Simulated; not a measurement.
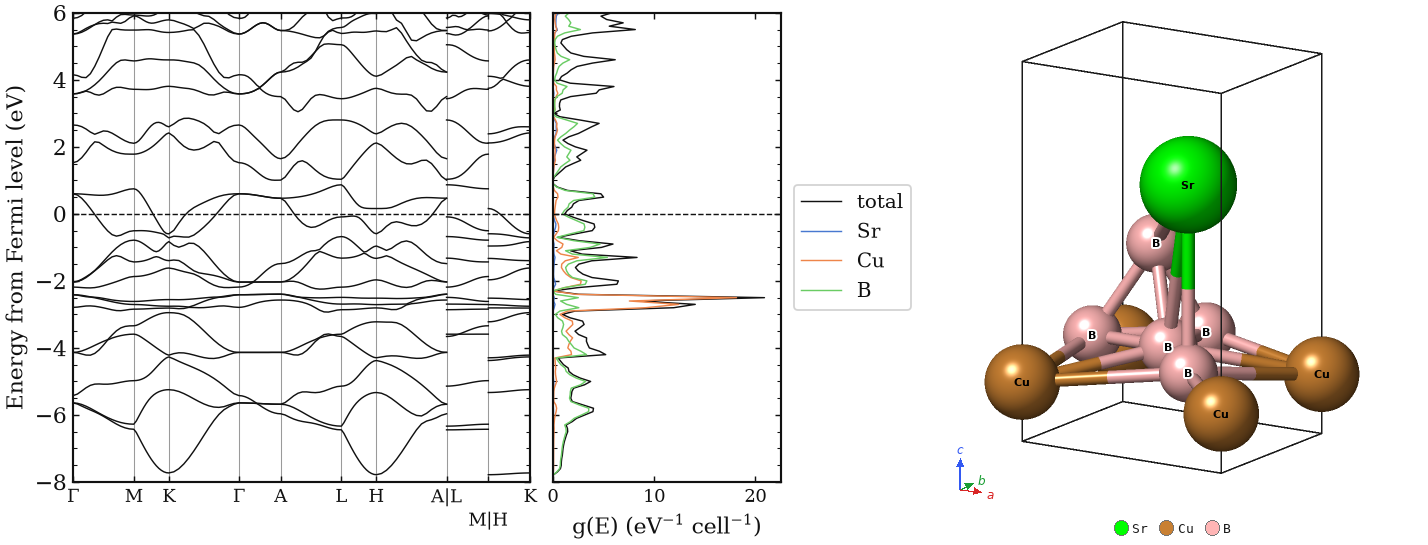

What does this figure show?

Band structure and density of states of SrCuB$_{5}$, space group P3m1 (No. 156), 7 atoms in the cell, beside the structure. Computed with an electronic-structure code: DFT PBE, scalar-relativistic, plane waves, PAW, no spin polarisation, 12×12×8 k mesh, 420 eV cutoff, Gaussian smearing of 0.1 eV. Energies are counted from the Fermi level. The partial curves are projected on Löwdin-orthogonalised atomic shells; they sum to less than the total at higher energies, where shells without a projector contribute.

A metal: 2 bands cross the Fermi level along this path. The last band that the electron count would fill rises to 0.60 eV above the Fermi level at Γ, leaving holes there, and the next band dips to 0.60 eV below it at K, holding electrons: an overlap of 1.20 eV. At K the nearest levels lie 0.60 eV below and 2.42 eV above the Fermi level. The density of states at the Fermi level isn't well fixed here: it changes fast, and within 0.3 eV it runs from 1.2 to 4.1 per eV and cell.

The structure is an invented one, so it need not be a known or stable phase.

The PBE single point behind this (7 atoms in its input) took 3.6 min of wall time on one thread of Intel Xeon at 2.7 GHz, with a peak memory of 0.86 GiB. The command was `dft run input.yaml --threads 1 --pin off --max-ram 2560MiB --backend cpu --events-out ev --progress --plain --runs-dir out`. The host was shared with other jobs. The program was a development build.
